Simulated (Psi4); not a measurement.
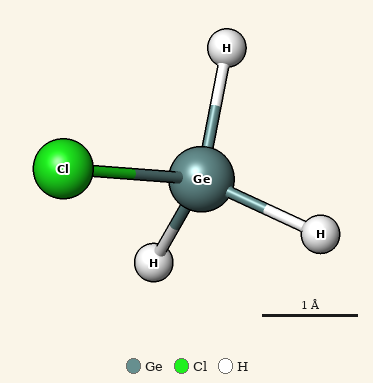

The structure (ball-and-stick view, seen at a tilt). Sticks mark near contacts.

**Run report: GeH₃Cl, excited-state calculation**

GeH₃Cl, SMILES [H][Ge]([H])([H])[Cl], computed with CIS/aug-pcseg-1, RHF (Psi4 1.11).

The geometry comes from this level: GFN2-xTB.

**Input (job.inp)**
```python
memory 1.6 GB

molecule geom {
  0 1
  Ge
  Cl 1 2.085338
  H 1 1.499904 2 108.92752
  H 1 1.499969 3 110.02512 2 119.26597
  H 1 1.499943 3 109.97274 4 121.37639
  symmetry c1
  no_reorient
  no_com
}

set {
  basis aug-pcseg-1
  scf_type df
  save_jk true
}

from psi4.driver.procrouting.response.scf_response import tdscf_excitations
result, w = energy('hf', return_wfn=True)
states = tdscf_excitations(w, states=6, tda=True)
print_variables()
```

Command:
```bash
psi4 -i job.inp -o job.out -n 1
```

**Output**
```
Psi4 1.11 release

   => Loading Basis Set <=

    Name: AUG-PCSEG-1
    Role: ORBITAL
    Keyword: BASIS

         ---------------------------------------------------------
                                   SCF
                              RHF Reference
                        1 Threads,   1525 MiB Core
         ---------------------------------------------------------

  ==> Geometry <==

    Molecular point group: c1
    Full point group: C1

    Geometry (in Angstrom), charge = 0, multiplicity = 1:

       Center              X                  Y                   Z               Mass
    ------------   -----------------  -----------------  -----------------  -----------------
         GE           0.000006451450    -0.000005774748    -0.638450824726    73.921177761000
         CL           0.000006451450    -0.000005774748     1.446887175274    34.968852682000
         H            0.000006451450     1.418797917153    -1.124977384188     1.007825032230
         H           -1.229396877891    -0.709346430683    -1.123538743151     1.007825032230
         H            1.228693382228    -0.708827556220    -1.126025548739     1.007825032230

  Running in c1 symmetry.

  Rotational constants: A =      2.76947  B =      0.15297  C =      0.15296 [cm^-1]
  Rotational constants: A =  83026.48622  B =   4585.77881  C =   4585.63636 [MHz]
  Nuclear repulsion =  181.749024675796591

  Charge       = 0
  Multiplicity = 1
  Electrons    = 52
  Nalpha       = 26
  Nbeta        = 26

  ==> Algorithm <==

  SCF Algorithm Type is DF.
  DIIS enabled.
  MOM disabled.
  Fractional occupation disabled.
  Guess Type is SAD.
  Energy threshold   = 1.00e-06
  Density threshold  = 1.00e-06
  Integral threshold = 1.00e-12

  ==> Primary Basis <==

  Basis Set: AUG-PCSEG-1
    Blend: AUG-PCSEG-1
    Number of shells: 40
    Number of basis functions: 90
    Number of Cartesian functions: 95
    Spherical Harmonics?: true
    Max angular momentum: 2

   => Loading Basis Set <=

    Name: (AUG-PCSEG-1 AUX)
    Role: JKFIT
    Keyword: DF_BASIS_SCF

  ==> Integral Setup <==

  DFHelper Memory: AOs need 0.030 GiB; user supplied 1.118 GiB.
  SCF_SUBTYPE=INCORE selected. In-core MEM_DF algorithm will be used.
  Using in-core AOs.

  ==> MemDFJK: Density-Fitted J/K Matrices <==

    J tasked:                   Yes
    K tasked:                   Yes
    wK tasked:                   No
    Memory [MiB]:              1144
    Algorithm:                 Core
    Schwarz Cutoff:           1E-12
    Mask sparsity (%):       0.5926
    Fitting Condition:        1E-10

   => Auxiliary Basis Set <=

  Basis Set: (AUG-PCSEG-1 AUX)
    Blend: DEF2-UNIVERSAL-JKFIT
    Number of shells: 116
    Number of basis functions: 448
    Number of Cartesian functions: 586
    Spherical Harmonics?: true
    Max angular momentum: 5

  Minimum eigenvalue in the overlap matrix is 8.7141094643E-04.
  Reciprocal condition number of the overlap matrix is 1.0701993823E-04.
    Using symmetric orthogonalization.

  ==> Pre-Iterations <==

  SCF Guess: Superposition of Atomic Densities via on-the-fly atomic UHF (no occupation information).

   -------------------------
    Irrep   Nso     Nmo
   -------------------------
     A         90      90
   -------------------------
    Total      90      90
   -------------------------

  ==> Iterations <==

                           Total Energy        Delta E     RMS |[F,P]|

   @DF-RHF iter SAD: -2532.27477057674923   -2.53227e+03   0.00000e+00
   @DF-RHF iter   1: -2535.74217540522113   -3.46740e+00   1.22501e-02 DIIS/ADIIS
   @DF-RHF iter   2: -2536.28157158724707   -5.39396e-01   4.19706e-03 DIIS/ADIIS
   @DF-RHF iter   3: -2536.33654563075333   -5.49740e-02   4.53678e-04 DIIS/ADIIS
   @DF-RHF iter   4: -2536.33836230545467   -1.81667e-03   1.33792e-04 DIIS/ADIIS
   @DF-RHF iter   5: -2536.33854407652916   -1.81771e-04   3.25875e-05 DIIS
   @DF-RHF iter   6: -2536.33855972648144   -1.56500e-05   8.89414e-06 DIIS
   @DF-RHF iter   7: -2536.33856083830506   -1.11182e-06   2.29858e-06 DIIS
   @DF-RHF iter   8: -2536.33856090255540   -6.42503e-08   5.13402e-07 DIIS
  Energy and wave function converged.

  ==> Post-Iterations <==

    Orbital Energies [Eh]
    ---------------------

    Doubly Occupied:

       1A   -405.175075     2A   -104.789057     3A    -52.118172
       4A    -46.244059     5A    -46.243344     6A    -46.243342
       7A    -10.533954     8A     -8.013456     9A     -8.010487
      10A     -8.010487    11A     -7.211568    12A     -5.212509
      13A     -5.209128    14A     -5.209126    15A     -1.690692
      16A     -1.686753    17A     -1.686748    18A     -1.680816
      19A     -1.680811    20A     -1.092035    21A     -0.748134
      22A     -0.526284    23A     -0.526204    24A     -0.522099
      25A     -0.446555    26A     -0.446530

    Virtual:

      27A      0.031128    28A      0.043884    29A      0.050857
      30A      0.050866    31A      0.073818    32A      0.073821
      33A      0.093214    34A      0.126933    35A      0.126954
      36A      0.128399    37A      0.136434    38A      0.161329
      39A      0.161371    40A      0.194025    41A      0.202949
      42A      0.203002    43A      0.251437    44A      0.251457
      45A      0.255415    46A      0.270292    47A      0.270309
      48A      0.274225    49A      0.283491    50A      0.298918
      51A      0.332484    52A      0.332544    53A      0.356828
      54A      0.369764    55A      0.369826    56A      0.393752
      57A      0.419378    58A      0.419395    59A      0.440808
      60A      0.440858    61A      0.607825    62A      0.609763
      63A      0.609800    64A      0.677413    65A      0.677417
      66A      0.750695    67A      0.756874    68A      0.760629
      69A      0.760761    70A      0.881517    71A      0.881664
      72A      0.935495    73A      1.052094    74A      1.142525
      75A      1.142667    76A      1.148169    77A      1.186323
      78A      1.186333    79A      1.237070    80A      1.237388
      81A      1.502526    82A      2.111871    83A      2.232457
      84A      2.232661    85A      2.309555    86A      2.439873
      87A      2.440295    88A      2.570216    89A      2.704365
      90A      2.704731

    Final Occupation by Irrep:
              A
    DOCC [    26 ]
    NA   [    26 ]
    NB   [    26 ]

  @DF-RHF Final Energy: -2536.33856090255540

   => Energetics <=

    Nuclear Repulsion Energy =            181.7490246757965906
    One-Electron Energy =               -3894.2606635641750472
    Two-Electron Energy =                1176.1730779858230562
    Total Energy =                      -2536.3385609025554004

Computation Completed

Properties will be evaluated at   0.000000,   0.000000,   0.000000 [a0]

Properties computed using the SCF density matrix

 Multipole Moments:

 ------------------------------------------------------------------------------------
     Multipole            Electronic (a.u.)      Nuclear  (a.u.)        Total (a.u.)
 ------------------------------------------------------------------------------------

 L = 1.  Multiply by 2.5417464519 to convert [e a0] to [Debye]
 Dipole X            :          0.0009881           -0.0007198            0.0002683
 Dipole Y            :         -0.0009012            0.0006443           -0.0002568
 Dipole Z            :         -2.1920687            1.4968784           -0.6951904
 Magnitude           :                                                    0.6951905

 ------------------------------------------------------------------------------------

	total time  =          1 seconds =       0.02 minutes

******************************************************************************************
**********                               WARNING                                **********
**********       The names of excited state variables changed between 1.5       **********
**********     and 1.6. For a quick solution, remove the symmetry specifier     **********
**********   from the variable name. For full details, see 'Notes on Psivars'   **********
**********                        in the documentation.                         **********
******************************************************************************************

         ---------------------------------------------------------
                         TDSCF excitation energies
         ---------------------------------------------------------

  ==> Options <==

     Residual threshold  : 1.0000e-04
     Initial guess       : denominators
     Reference           : RHF
     Solver type         : TDA (Davidson)

  ==> Requested Excitations <==

      6 singlet states with A symmetry

  ==> Seeking the lowest 6 singlet states with A symmetry

                         Generalized Davidson Solver

  ==> Options <==

    Max number of iterations        = 60
    Eigenvector tolerance           = 1.0000e-04
    Max number of expansion vectors = 1200

  => Iterations <=
                           Max[D[value]]     Max[|R|]   # vectors
  DavidsonSolver iter   1:   3.80151e-01  5.09477e-02     24
  DavidsonSolver iter   2:   3.50836e-02  3.69119e-02     30
  DavidsonSolver iter   3:   9.16575e-03  3.13382e-02     36
  DavidsonSolver iter   4:   2.90114e-03  1.50989e-02     42
  DavidsonSolver iter   5:   8.50983e-04  1.44673e-02     48
  DavidsonSolver iter   6:   5.22967e-04  1.00116e-02     54
  DavidsonSolver iter   7:   2.36848e-04  9.48409e-03     60
  DavidsonSolver iter   8:   2.60518e-04  9.65837e-03     66
  DavidsonSolver iter   9:   1.40685e-04  5.47600e-03     70
  DavidsonSolver iter  10:   2.79465e-05  2.73126e-03     72
  DavidsonSolver iter  11:   6.13560e-06  1.52045e-03     74
  DavidsonSolver iter  12:   1.41570e-06  7.34569e-04     76
  DavidsonSolver iter  13:   2.82473e-07  3.53269e-04     77
  DavidsonSolver iter  14:   1.23422e-07  2.57530e-04     78
  DavidsonSolver iter  15:   1.74227e-07  3.28362e-04     79
  DavidsonSolver iter  16:   2.02282e-07  3.01916e-04     80
  DavidsonSolver iter  17:   7.51619e-08  1.92644e-04     81
  DavidsonSolver iter  18:   1.81206e-08  9.93675e-05     82      Converged

******************************************************************************************
**********                               WARNING                                **********
**********  Length-gauge rotatory strengths are **NOT** gauge-origin invariant  **********
******************************************************************************************

                                    Excitation Energy         Total Energy        Oscillator Strength             Rotatory Strength
     #   Sym: GS->ES (Trans)        au              eV              au          au (length)    au (velocity)    au (length)    au (velocity)
    ---- -------------------- --------------- --------------- --------------- --------------- --------------- --------------- ---------------
     1        A->A (1 A)       0.30844         8.39315        -2536.03012      0.0262          0.0445          0.0002          0.0001
     2        A->A (1 A)       0.30847         8.39382        -2536.03009      0.0262          0.0445         -0.0002         -0.0001
     3        A->A (1 A)       0.33395         9.08735        -2536.00461      0.0353          0.0395         -0.0000         -0.0000
     4        A->A (1 A)       0.33398         9.08814        -2536.00458      0.0353          0.0395          0.0000          0.0000
     5        A->A (1 A)       0.35476         9.65352        -2535.98380      0.0000          0.0000         -0.0000         -0.0000
     6        A->A (1 A)       0.36672         9.97908        -2535.97184      0.0002          0.0007         -0.0000         -0.0000

Contributing excitations
Only contributions with abs(coeff) > 1.00e-01 will be printed:

Excited State    1 (1 A):   0.30844 au   147.72 nm f = 0.0262
  Sums of squares: Xssq =  1.000000e+00
     25a  ->  28a    -0.139117 ( 1.935%)
     26a  ->  27a     0.153083 ( 2.343%)
     26a  ->  28a     0.685638 (47.010%)
     26a  ->  36a     0.483659 (23.393%)
     26a  ->  37a    -0.353537 (12.499%)
     26a  ->  40a     0.134220 ( 1.802%)
     26a  ->  48a     0.150289 ( 2.259%)
     26a  ->  50a     0.100924 ( 1.019%)

Excited State    2 (1 A):   0.30847 au   147.71 nm f = 0.0262
  Sums of squares: Xssq =  1.000000e+00
     25a  ->  27a    -0.152974 ( 2.340%)
     25a  ->  28a    -0.685667 (47.014%)
     25a  ->  36a    -0.483659 (23.393%)
     25a  ->  37a     0.353580 (12.502%)
     25a  ->  40a    -0.134337 ( 1.805%)
     25a  ->  48a    -0.150268 ( 2.258%)
     25a  ->  50a    -0.101003 ( 1.020%)
     26a  ->  28a    -0.139236 ( 1.939%)

Excited State    3 (1 A):   0.33395 au   136.44 nm f = 0.0353
  Sums of squares: Xssq =  1.000000e+00
     23a  ->  27a    -0.118587 ( 1.406%)
     26a  ->  27a     0.779318 (60.734%)
     26a  ->  28a    -0.296088 ( 8.767%)
     26a  ->  36a     0.306516 ( 9.395%)
     26a  ->  37a     0.281697 ( 7.935%)
     26a  ->  45a     0.134844 ( 1.818%)

Excited State    4 (1 A):   0.33398 au   136.42 nm f = 0.0353
  Sums of squares: Xssq =  1.000000e+00
     22a  ->  27a    -0.118466 ( 1.403%)
     25a  ->  27a    -0.779307 (60.732%)
     25a  ->  28a     0.296166 ( 8.771%)
     25a  ->  36a    -0.306510 ( 9.395%)
     25a  ->  37a    -0.281629 ( 7.931%)
     25a  ->  45a    -0.135028 ( 1.823%)

Excited State    5 (1 A):   0.35476 au   128.43 nm f = 0.0000
  Sums of squares: Xssq =  1.000000e+00
     22a  ->  38a     0.123386 ( 1.522%)
     23a  ->  39a    -0.123486 ( 1.525%)
     25a  ->  29a     0.372738 (13.893%)
     25a  ->  30a    -0.238973 ( 5.711%)
     25a  ->  31a    -0.224190 ( 5.026%)
     25a  ->  32a     0.139897 ( 1.957%)
     25a  ->  38a     0.404060 (16.326%)
     26a  ->  29a    -0.239157 ( 5.720%)
     26a  ->  30a    -0.372786 (13.897%)
     26a  ->  31a    -0.140076 ( 1.962%)
     26a  ->  32a    -0.224262 ( 5.029%)
     26a  ->  39a     0.404118 (16.331%)

Excited State    6 (1 A):   0.36672 au   124.24 nm f = 0.0002
  Sums of squares: Xssq =  1.000000e+00
     23a  ->  28a     0.314603 ( 9.898%)
     23a  ->  36a     0.195643 ( 3.828%)
     23a  ->  37a    -0.174509 ( 3.045%)
     25a  ->  29a    -0.203855 ( 4.156%)
     25a  ->  30a    -0.427388 (18.266%)
     25a  ->  31a    -0.111107 ( 1.234%)
     25a  ->  32a    -0.136702 ( 1.869%)
     25a  ->  33a    -0.191452 ( 3.665%)
     25a  ->  39a     0.255043 ( 6.505%)
     26a  ->  29a     0.430519 (18.535%)
     26a  ->  30a    -0.206559 ( 4.267%)
     26a  ->  31a    -0.137168 ( 1.881%)
     26a  ->  32a     0.110938 ( 1.231%)
     26a  ->  33a     0.243419 ( 5.925%)
     26a  ->  38a     0.256666 ( 6.588%)

******************************************************************************************
**********                               WARNING                                **********
**********       The names of excited state variables changed between 1.5       **********
**********     and 1.6. For a quick solution, remove the symmetry specifier     **********
**********   from the variable name. For full details, see 'Notes on Psivars'   **********
**********                        in the documentation.                         **********
******************************************************************************************

  Variable Map:
  ----------------------------------------------------------------------------
  "CURRENT ENERGY"           =>   -2536.338560902555
  "CURRENT REFERENCE ENERGY" =>   -2536.338560902555
  "DD SOLVATION ENERGY"      =>       0.000000000000
  "HF KINETIC ENERGY"        =>    2538.662734306935
  "HF POTENTIAL ENERGY"      =>   -5075.001295209490
  "HF TOTAL ENERGY"          =>   -2536.338560902555
  "HF VIRIAL RATIO"          =>       1.999084489100
  "NUCLEAR REPULSION ENERGY" =>     181.749024675797
  "ONE-ELECTRON ENERGY"      =>   -3894.260663564175
  "PCM POLARIZATION ENERGY"  =>       0.000000000000
  "PE ENERGY"                =>       0.000000000000
  "SCF ITERATION ENERGY"     =>   -2536.338560902555
  "SCF ITERATIONS"           =>       8.000000000000
  "SCF TOTAL ENERGY"         =>   -2536.338560902555
  "TWO-ELECTRON ENERGY"      =>    1176.173077985823

  Array Variable Map:
  ----------------------------------------------------------------------------
  "CURRENT DIPOLE"           =>       0.000268278253 ... -0.695190372177 1 by 3
  "SCF DIPOLE"               =>       0.000268278253 ... -0.695190372177 1 by 3
  "SCF TOTAL ENERGIES"       =>   -2532.274770576749 ... -2536.338560902555 1 by 9

    Psi4 run time: 0:00:02.14
```

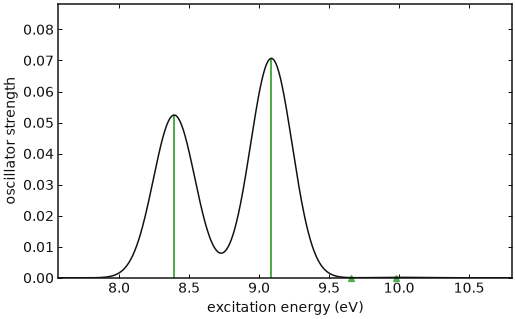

Computed excitations as sticks (degenerate states added up, dark ones marked on the axis), with a Gaussian envelope of 0.35 eV full width at half maximum, scaled to the tallest. Of the 6 states the lowest lies at 8.39 eV (f = 0.026); the strongest line is at 9.09 eV, or 136 nm (f = 0.071, summed over 2 states that lie within 0.004 eV).

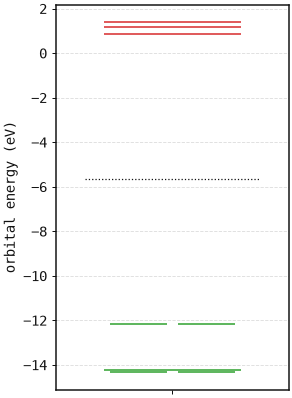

Orbital energies near the frontier (SCF reference); the dotted line parts filled from empty levels, and levels within 0.02 eV of each other stand side by side. Highest filled −12.15 eV, lowest empty 0.85 eV, 13.00 eV apart.

**Results in brief**

| quantity | value |
| --- | --- |
| outcome | converged |
| total energy | −2536.338561 hartree |
| basis functions | 90 |
| HOMO of the SCF reference | −12.15 eV |
| LUMO of the SCF reference | 0.85 eV |
| lowest excitation | 8.39 eV |
| hardware | 1 thread of Intel Xeon (Emerald Rapids), 16 GiB of memory available, shared host |
| wall time | 3.3 s |
| peak memory | 0.24 GiB |
